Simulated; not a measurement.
## CaMg2PN (built on the sites of a database entry of CaMg2N2): cost and accuracy of phonon frequencies

Wanted: the same phonon run on CaMg2PN (built on the sites of a database entry of CaMg2N2) at several levels of theory.

Calculated with an electronic-structure code; DFT PBEsol, scalar-relativistic, plane waves, PAW, in the first sound run; inputs show where later runs differ.

The structure was built from a prototype and need not be the compound's stable phase.

## (1) The structure

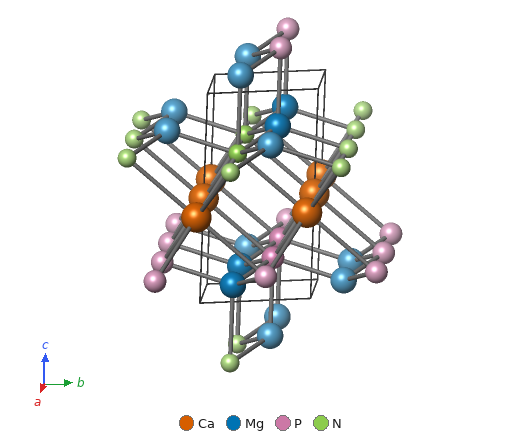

The cell as given, slightly off an axis (calcium orange, magnesium blue, phosphorus pink, nitrogen green). 2×1×1 cells are drawn. Some periodic images of atoms are drawn too.

## (2) Rough relaxation

A rough relaxation comes first, because large forces or stress need no tight tolerances yet.

File input.yaml:

```yaml
crystal:
  lattice:
    - [3.60432, 0.0, 0.0]
    - [-1.80216, 3.12143, 0.0]
    - [0.0, 0.0, 6.17441]
  atoms:
    - { symbol: Ca, position: [0.0, 0.0, 0.5] }
    - { symbol: Mg, position: [0.33333333, 0.66666667, 0.8599052] }
    - { symbol: Mg, position: [0.66666667, 0.33333333, 0.1400948] }
    - { symbol: P, position: [0.33333333, 0.66666667, 0.23250568] }
    - { symbol: "N", position: [0.66666667, 0.33333333, 0.76749432] }
kpoints:
  mp_grid: { grid: [6, 6, 4] }
hamiltonian:
  xc: pbesol
scf:
  occupations: { method: gaussian, width: 0.1 }
output:
  forces: true
  stress: true
  eigenvalues: true
relax:
  adjacent_minimum: "off"
  f_tol: 0.05
  max_steps: 80
  cell: { stress_tol: 0.5 }
```

On the command line:

```
$ dft run input.yaml --threads 8 --pin off --max-ram 14336MiB --backend cpu --events-out ev --progress --plain --runs-dir out
```

Numbers of over 12 decimals in the logs are rounded to 6 here.

Log:

```text
The last accepted step is kept in <dir> (removed where the run ends without a failure and the disk answers)
Engine: dft, aarch64-unknown-linux-gnu
Pseudopotentials: kind: paw
Pseudopotential: Ca, paw, valence charge 10, recommended cutoff 420 eV (normal), Ca.paw
Pseudopotential: Mg, paw, valence charge 10, recommended cutoff 420 eV (normal), Mg.paw
[...]
cell:  # Å, volume = 84.8538 Å³
    - [3.891983, 0.0, 0.0]
    - [-1.945991, 3.370556, 0]
    - [0.0, 0, 6.468428]
  atoms:
    - { symbol: Ca, position: [0, 0, 0.520913] }
    - { symbol: Mg, position: [0.333333, 0.666667, 0.840180] }
    - { symbol: Mg, position: [0.666667, 0.333333, 0.106640] }
    - { symbol: P, position: [0.333333, 0.666667, 0.258685] }
    - { symbol: N, position: [0.666667, 0.333333, 0.773582] }
[key lines of the parts left out:]
SCF converged after 4 iterations
Free energy (F): -6740.195069 eV
Fermi energy:    7.794508 eV
P = ⅓ Tr σ = 0.1175 GPa (1.175 kbar)
```

Wall time 6.7 s (8 threads of Arm Neoverse V2, shared host); peak memory 0.51 GiB.

Step by step:

```
step  energy less that of the first step (eV)  largest force component (eV/Å)  pressure (GPa)  volume (Å³)
   1                                   0.0000                          3.2630           29.73        69.47
   2                                  -1.5165                          2.2380           12.29        76.12
   3                                  -1.9520                          0.9569            2.80        82.20
   4                                  -2.0212                          0.3555           -0.74        85.18
   5                                  -2.0366                          0.1857           -0.05        84.25
   6                                  -2.0390                          0.0180           -0.02        84.37
  7*                                  -2.0729                          0.0178            0.50        84.37
   8                                  -2.0735                          0.0103            0.12        84.85
  9*                                  -2.0739                          0.0103            0.12        84.85
```

Relaxation steps marked * repeat the geometry before them on a plane-wave basis chosen anew for their cell, so energy and pressure can jump there.

Forces are held to the 6 operations that the run works with; a distortion that breaks them can't arise in this run.

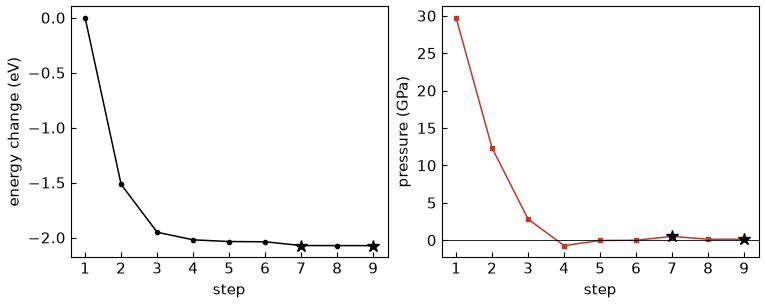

Energy and pressure along the relaxation. Stars mark steps on a basis chosen anew.

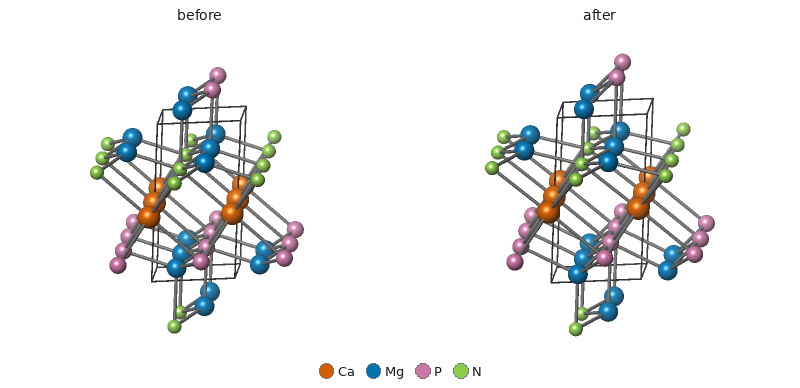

Before and after, at one scale.

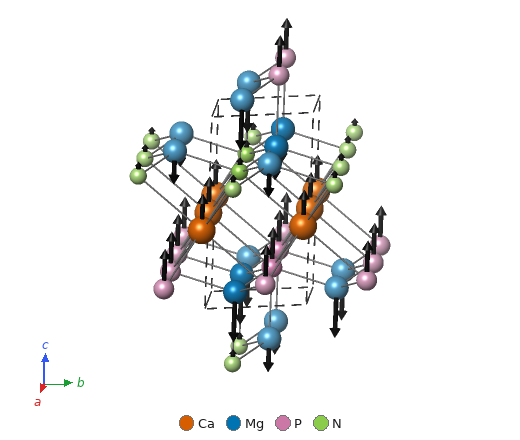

Displacements in the relaxation, exaggerated, measured against the changing cell; the longest in the cell stands for 0.22 Å. 2×1×1 cells are drawn. Some periodic images of atoms are drawn too.

```csv
"conventional cell, symmetrised",before,after,change
a (Å),3.604,3.892,+8.0 %
b (Å),3.604,3.892,+8.0 %
c (Å),6.174,6.468,+4.8 %
volume (Å³/atom),13.89,16.97,+22.2 %
```

The atoms that moved most (Å, as changes of fractional coordinates times the final cell):

| atom | dx | dy | dz | length |
| --- | --- | --- | --- | --- |
| Mg3 | 0.000 | 0.000 | -0.216 | 0.216 |
| P4 | 0.000 | 0.000 | 0.169 | 0.169 |
| Ca1 | 0.000 | 0.000 | 0.135 | 0.135 |
| Mg2 | 0.000 | 0.000 | -0.128 | 0.128 |
| N5 | 0.000 | 0.000 | 0.039 | 0.039 |

The relaxed structure:

```cif
data_structure
_symmetry_space_group_name_H-M 'P 1'
_symmetry_Int_Tables_number 1
_cell_length_a 3.8920
_cell_length_b 3.8920
_cell_length_c 6.4684
_cell_angle_alpha 90.000
_cell_angle_beta 90.000
_cell_angle_gamma 120.000
_cell_volume 84.85
loop_
_atom_site_label
_atom_site_type_symbol
_atom_site_fract_x
_atom_site_fract_y
_atom_site_fract_z
_atom_site_occupancy
Ca1 Ca 0.00000 0.00000 0.52091 1
Mg2 Mg 0.33333 0.66667 0.84018 1
Mg3 Mg 0.66667 0.33333 0.10664 1
P4 P 0.33333 0.66667 0.25869 1
N5 N 0.66667 0.33333 0.77358 1
```

A gap read on the k-mesh alone can miss the band edges.

This step gave:

- pressure: 0.1175 GPa
- volume per atom: 16.97 Å³
- gap on the k-mesh: 0.7840 eV
- direct gap on mesh: 0.7840 eV

In this step the volume went from 13.89 to 16.97 Å³/atom.

## (3) Bringing the structure to rest

Harmonic phonons are second derivatives at a point where the forces vanish, and they are wanted at zero stress, so atoms and cell are relaxed first.

File input.yaml:

```yaml
crystal:
  lattice:
    - [3.8919828514, 0.0, 0.0]
    - [-1.9459914257, 3.3705560204, 0.0]
    - [0.0, 0.0, 6.4684283385]
  atoms:
    - { symbol: Ca, position: [0.0, 0.0, 0.5209128158] }
    - { symbol: Mg, position: [0.3333333333, 0.6666666667, 0.8401797814] }
    - { symbol: Mg, position: [0.6666666667, 0.3333333333, 0.106639556] }
    - { symbol: P, position: [0.3333333333, 0.6666666667, 0.2586854841] }
    - { symbol: "N", position: [0.6666666667, 0.3333333333, 0.7735823626] }
kpoints:
  mp_grid: { grid: [9, 9, 4] }
hamiltonian:
  xc: pbesol
scf:
  occupations: { method: gaussian, width: 0.02 }
output:
  forces: true
  stress: true
  eigenvalues: true
  write_density: true
  write_potential: true
  elf: true
  volumetric_format: npy
relax:
  adjacent_minimum: "off"
  f_tol: 0.005
  max_steps: 80
  cell: { stress_tol: 0.05 }
```

Log:

```text
[...]
Crystal: 5 atoms, lattice volume = 84.854 Å³
Basis set: ecut = 420 eV, 1677 PW (Γ), exchange–correlation on 54×54×90 points (8 copies of the dense FFT grid, shifted against one another)
Bands: 25, of which v1, the nominal top of the filled ones, is band 20 counted from 1 (19 counted from 0)
Symmetry: 6 space group operations
[...]
k-points: 43 of 324 (time reversal used)
[...]
SCF iter   1: F=—  HF=-6740.222696 eV  |F-HF|=—  |Δ(HF+E_count)|=         —  Δρ=8.96e-3  dr2=9.88e-2  ethr=1.77e-3  ⟨swp⟩=8.7  Hψ=6261  notcnv=0
[...]
SCF iter   7: F=-6740.199800 eV  HF=-6740.199800 eV  |F-HF|=2.48e-9  |Δ(HF+E_count)|=   8.38e-9  Δρ=5.26e-6  dr2=2.98e-8  ethr=2.50e-10  ⟨swp⟩=14.2  Hψ=8425  notcnv=0
SCF 1 converged in 7 iterations: F = -6740.199800 eV  dr2 = 2.98e-8
[...]
relax step   1: F+E_penalty+E_count = -6740.19979965 eV  Δ(F+E_penalty+E_count) = +0.000e0 eV  max|allowed force component| = 1.599e-2 eV/Å  Δτ_max = 0.0000 Å  P = +0.103 GPa  Ω = 84.854 Å³  (7 SCF iters, dr2 threshold 1.00e-7 eV, accepted)
Crystal: 5 atoms, lattice volume = 84.969 Å³
[...]
SCF iter   5: F=-6740.199684 eV  HF=-6740.199684 eV  |F-HF|=1.62e-9  |Δ(HF+E_count)|=   7.84e-8  Δρ=4.45e-6  dr2=1.88e-8  ethr=7.99e-11  ⟨swp⟩=8.7  Hψ=7866  notcnv=0
SCF 2 converged in 5 iterations: F = -6740.199684 eV  dr2 = 1.88e-8
relax step   2: F+E_penalty+E_count = -6740.19968385 eV  Δ(F+E_penalty+E_count) = +1.158e-4 eV  max|allowed force component| = 3.265e-2 eV/Å  Δτ_max = 0.0045 Å  P = -0.022 GPa  Ω = 84.969 Å³  energy of the carried Pulay correction = -8.766e-5 eV  (5 SCF iters, dr2 threshold 3.20e-8 eV, rejected (line search))
Crystal: 5 atoms, lattice volume = 84.967 Å³
[...]
SCF iter   7: F=-6740.199761 eV  HF=-6740.199761 eV  |F-HF|=4.55e-12  |Δ(HF+E_count)|=  3.46e-11  Δρ=1.26e-7  dr2=1.68e-11  ethr=1.00e-12  ⟨swp⟩=6.9  Hψ=5802  notcnv=0
SCF 3 converged in 7 iterations: F = -6740.199761 eV  dr2 = 1.68e-11
relax step   3: F+E_penalty+E_count = -6740.19976098 eV  Δ(F+E_penalty+E_count) = +3.866e-5 eV  max|allowed force component| = 8.200e-3 eV/Å  Δτ_max = 0.0016 Å  P = -0.016 GPa  Ω = 84.967 Å³  energy of the carried Pulay correction = -8.590e-5 eV  (7 SCF iters, accepted)
[...]
relax step   4: F+E_penalty+E_count = -6740.19977730 eV  Δ(F+E_penalty+E_count) = -1.631e-5 eV  max|allowed force component| = 1.912e-3 eV/Å  Δτ_max = 0.0006 Å  P = +0.001 GPa  Ω = 84.953 Å³  energy of the carried Pulay correction = -7.508e-5 eV  (5 SCF iters, dr2 threshold 4.20e-9 eV, accepted)
[...]
SCF iter   5: F=-6740.199845 eV  HF=-6740.199845 eV  |F-HF|=1.36e-11  |Δ(HF+E_count)|=  2.18e-11  Δρ=2.58e-7  dr2=3.67e-11  ethr=1.00e-12  ⟨swp⟩=6.9  Hψ=5188  notcnv=0
SCF 5 converged in 5 iterations: F = -6740.199845 eV  dr2 = 3.67e-11
relax step   5: F+E_penalty+E_count = -6740.19984491 eV  Δ(F+E_penalty+E_count) = -6.762e-5 eV  max|allowed force component| = 1.914e-3 eV/Å  Δτ_max = 0.0000 Å  P = +0.002 GPa  Ω = 84.953 Å³  stress off target by 4.31e-3 GPa  SCF on the basis re-selected at this cell (its energy is not comparable with the rows above)  (5 SCF iters)
[...]
SCF converged after 5 iterations
Free energy (F): -6740.199845 eV
[...]
Internal energy: -6740.199845 eV  (E = F + TS)
E sigma→0 (E₀):  -6740.199845 eV
Fermi energy:    7.775091 eV
[...]
--- Forces (eV/Å), atoms counted from 1 ---
  atom   1  Ca     0.00000000    -0.00000000    -0.00158704
  atom   2  Mg     0.00000000     0.00000000     0.00191409
  atom   3  Mg     0.00000000    -0.00000000    -0.00026340
  atom   4  P      0.00000000     0.00000000     0.00109774
  atom   5  N      0.00000000    -0.00000000    -0.00116171
  max |Σ_I F_I| component: 3.15e-7 eV/Å
--- Stress (GPa, compression-positive) ---
        0.004308      -0.000000       0.000000
       -0.000000       0.004308       0.000000
        0.000000       0.000000      -0.002563
  P = ⅓ Tr σ = 0.0020 GPa (0.020 kbar)
--- Band table (eV; the first three rows and the last of 43) ---
  k-point 0: bands = [... 16 lower, 5.8256, 6.8771, 7.3853, 7.3853, 8.1645, 10.6645, 11.1441, 11.1441, ... 1 higher]
  k-point 1: bands = [... 16 lower, 5.8561, 5.8950, 7.3098, 7.3098, 9.0394, 10.6995, 11.0430, 11.0430, ... 1 higher]
  k-point 2: bands = [... 16 lower, 5.8890, 5.8890, 7.2337, 7.2337, 9.6446, 10.7705, 10.9535, 10.9535, ... 1 higher]
  k-point 42: bands = [... 16 lower, 4.3070, 4.8076, 5.8725, 6.0604, 10.1628, 10.6585, 11.0985, 12.1062, ... 1 higher]
--- Relaxed structure (4 steps of the walk, 3 accepted, 1 SCFs on fresh bases) ---
[...]
cell:  # Å, volume = 84.9528 Å³
    - [3.893965, 1.46685435368457e-19, -1.8937600995652534e-19]
    - [-1.946982, 3.372272, 0]
    - [-3.147406338122156e-19, 0, 6.469387]
  atoms:
    - { symbol: Ca, position: [0, 0, 0.521193] }
    - { symbol: Mg, position: [0.333333, 0.666667, 0.840194] }
    - { symbol: Mg, position: [0.666667, 0.333333, 0.106626] }
    - { symbol: P, position: [0.333333, 0.666667, 0.258550] }
    - { symbol: N, position: [0.666667, 0.333333, 0.773437] }
```

Run time: 6.3 s. Hardware: 8 threads; peak memory 0.57 GiB; 45 s of CPU time.

Little changed from the start: no atom moved by 0.005 Å and no cell edge by 0.1 %.

This step gave:

```
pressure           : 0.002018 GPa
gap on the k-mesh  : 0.7793 eV
volume per atom    : 16.99 Å³
direct gap on mesh : 0.7793 eV
```

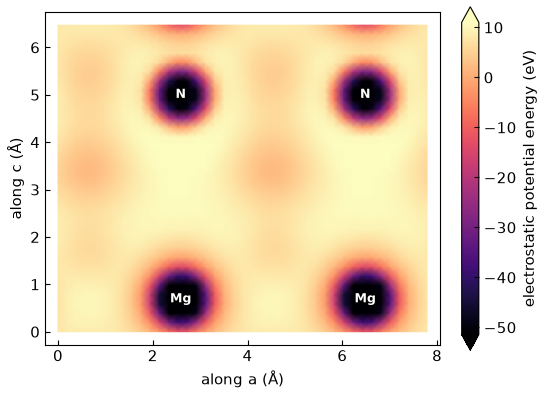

Electrostatic potential energy in the ac plane at fractional y = 0.333, with atoms of Mg and N within 0.2 Å of it. With pseudopotentials it is smooth inside the atoms' cores, unlike the true potential.

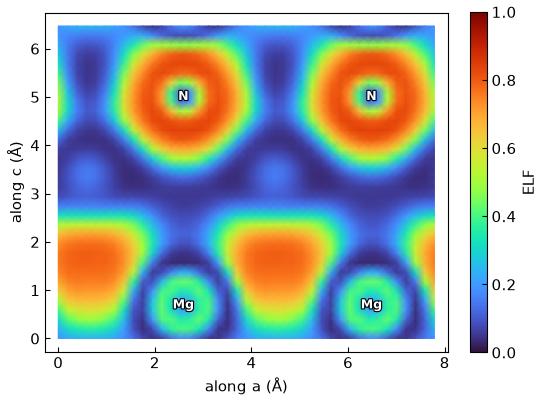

ELF in the ac plane at fractional y = 0.333, with atoms of Mg and N within 0.2 Å of it. It is the smooth field of the valence electrons, not physical close to the nuclei.

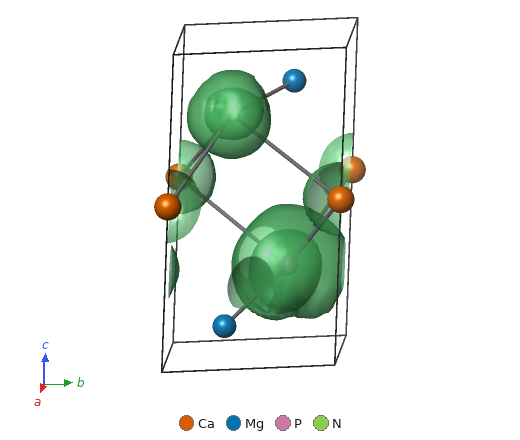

Surface of ELF = 0.8.

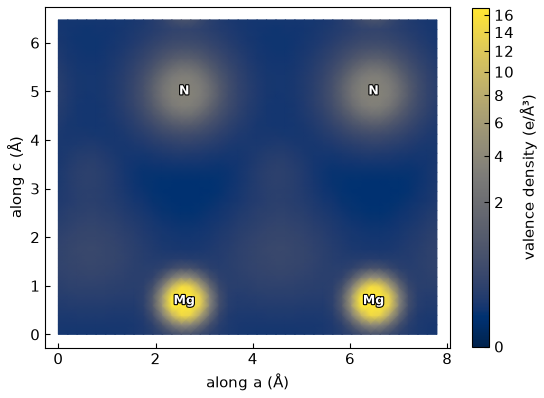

Valence density in the ac plane at fractional y = 0.333, with atoms of Mg and N within 0.2 Å of it. It is the smooth field of the valence electrons, not physical close to the nuclei. The colour scale is stretched toward low values.

In this step the volume went from 16.97 to 16.99 Å³/atom.

## (4) Relaxing to small forces for the phonons

Phonons need a cell at rest on their own settings, so the relaxation is repeated with tight tolerances on forces and stress, using the mesh and the filling of the phonon run that follows.

File input.yaml:

```yaml
crystal:
  lattice:
    - [3.8939646888, 0.0, 0.0]
    - [-1.9469823444, 3.372272342, 0.0]
    - [0.0, 0.0, 6.4693869461]
  atoms:
    - { symbol: Ca, position: [0.0, 0.0, 0.5211932427] }
    - { symbol: Mg, position: [0.3333333333, 0.6666666667, 0.8401942573] }
    - { symbol: Mg, position: [0.6666666667, 0.3333333333, 0.1066257745] }
    - { symbol: P, position: [0.3333333333, 0.6666666667, 0.2585500221] }
    - { symbol: "N", position: [0.6666666667, 0.3333333333, 0.7734367033] }
kpoints:
  mp_grid: { grid: [9, 9, 4] }
hamiltonian:
  xc: pbesol
scf:
  occupations: { method: fixed }
output:
  forces: true
  stress: true
  eigenvalues: true
relax:
  adjacent_minimum: "off"
  f_tol: 0.001
  max_steps: 60
  cell: { stress_tol: 0.01 }
```

Log:

```text
[...]
Crystal: 5 atoms, lattice volume = 84.953 Å³
Basis set: ecut = 420 eV, 1677 PW (Γ), exchange–correlation on 54×54×90 points (8 copies of the dense FFT grid, shifted against one another)
Bands: 25, of which v1, the nominal top of the filled ones, is band 20 counted from 1 (19 counted from 0)
Symmetry: 6 space group operations
[...]
k-points: 43 of 324 (time reversal used)
[...]
cell:  # Å, volume = 84.9527 Å³
    - [3.894024, 0, 0]
    - [-1.947012, 3.372324, 0]
    - [0, 0, 6.469182]
  atoms:
    - { symbol: Ca, position: [0, 0, 0.521173] }
    - { symbol: Mg, position: [0.333333, 0.666667, 0.840215] }
    - { symbol: Mg, position: [0.666667, 0.333333, 0.106625] }
    - { symbol: P, position: [0.333333, 0.666667, 0.258565] }
    - { symbol: N, position: [0.666667, 0.333333, 0.773423] }
[key lines of the parts left out:]
SCF converged after 10 iterations
Free energy (F): -6740.199845 eV
Fermi energy:    7.384768 eV
P = ⅓ Tr σ = 0.0020 GPa (0.020 kbar)
```

Run time: 5.2 s. Hardware: 8 threads; peak memory 0.56 GiB; 37 s of CPU time.

Little changed from the start: no atom moved by 0.005 Å and no cell edge by 0.1 %.

Numbers from this step:

- pressure: 0.002024 GPa
- gap on the k-mesh: 0.7800 eV
- direct gap on mesh: 0.7800 eV

The largest force component left is 0.28 meV/Å and the pressure is 0.002 GPa, within the tolerances set. The cell now holds 16.99 Å³/atom.

(Continued in part 2 of 4.)

[Logs are printed without paths, hosts, clocks, repeated set-up lines and the standing remarks that a program may print on its own settings, such as how far it seeks lower states.]

[Hosts, paths, dates, database ids (printed as entryN), source tags and the programs' standing remarks are cut or masked in the printed files.]
